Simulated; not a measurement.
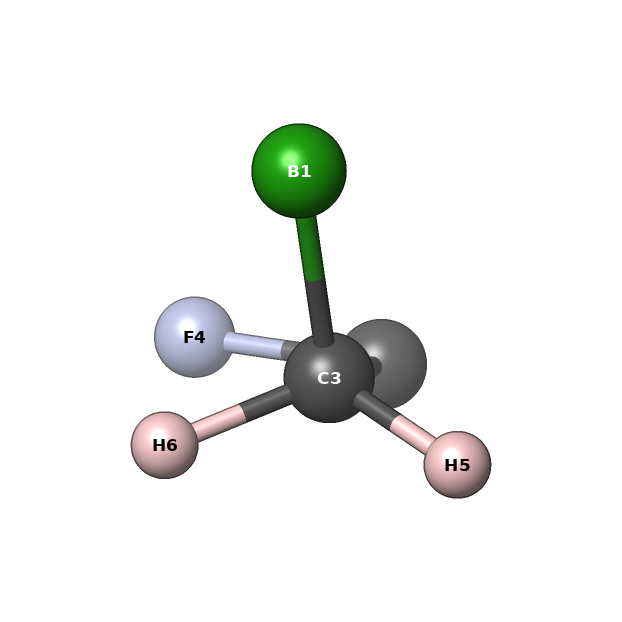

C2 lies behind C3. The molecule seen a little off the C3–C2 bond, C3 in front. Depth is shown by fading: the farther an atom, the more it takes the colour of the background. Computed geometry: PBE-D4/def2-SVP optimisation. No frequency run is at hand to confirm it as a minimum.

What is the torsion angle B1–C3–C2–F4? The sign is positive where the front bond must turn clockwise to cover the back bond.

Answer. −84°, about perpendicular.

Time and hardware: the calculation behind this (6 atoms in its input) took 16 s of wall time on 2 threads of Intel Xeon Platinum 8259CL. The host was shared, so the time is rough. The program was a development build.
